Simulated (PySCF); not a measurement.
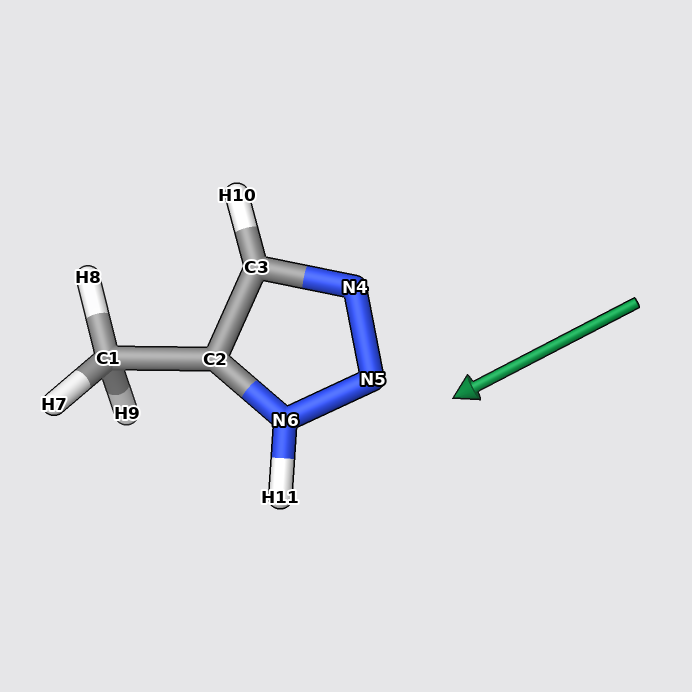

The arrow beside the molecule shows the direction of the dipole moment, from the negative to the positive end (its length means nothing). Geometry: a distorted geometry made from a computed GFN2-xTB structure, not a minimum. Method: PBE0/pcSseg-1, gas phase (PySCF 2.14.0).

### How large is the dipole moment?

5.00 D; it points from the side of N4 to the side of H7 (the outermost atoms at the two ends).

The PBE0/pcSseg-1 NMR shielding run behind this (11 atoms in its input) took 28 s of wall time on one thread (processor not recorded).
